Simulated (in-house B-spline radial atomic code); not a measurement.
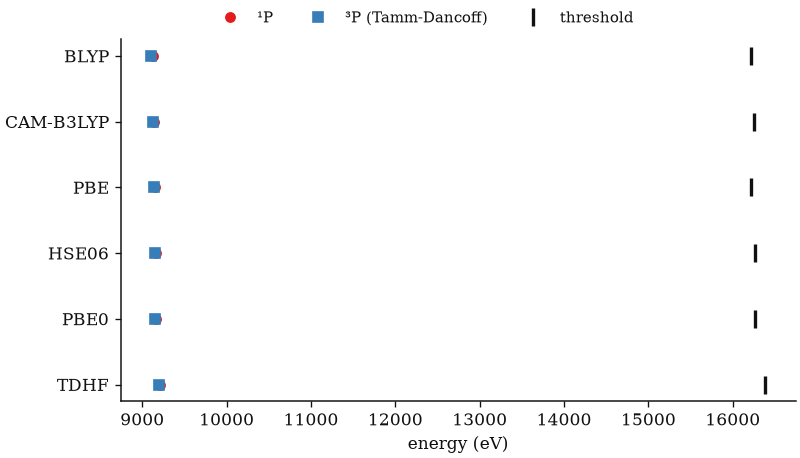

System: Os⁶⁶⁺ in [He] 2s2 2p6. All runs are linear response, non-relativistic, without spin-orbit coupling, computed with an in-house B-spline radial code. The plot shows the lowest ¹P (full response) and ³P (Tamm-Dancoff) excitations, 2p→3s, by BLYP, CAM-B3LYP, HSE06, PBE, PBE0 and TDHF, with each method's ionisation threshold.

Q: How do the methods compare?

A: The ¹P energy runs from 9124 eV (BLYP) to 9211 eV (TDHF), the ³P energy from 9107 eV (BLYP) to 9200 eV (TDHF). The gap between the two (full singlet less Tamm-Dancoff triplet) is smallest for PBE (11.1 eV) and largest for BLYP (17.3 eV). The thresholds spread from 16.22 keV to 16.38 keV. Relativity, absent here, matters at this nuclear charge. Spin-orbit splitting, absent here, is large and would split and mix these terms.

Timing: 6 timed runs behind this took 0.2 to 0.4 s of wall time each (median 0.3 s), on one thread of Arm Neoverse N1. The hosts were shared with other jobs.
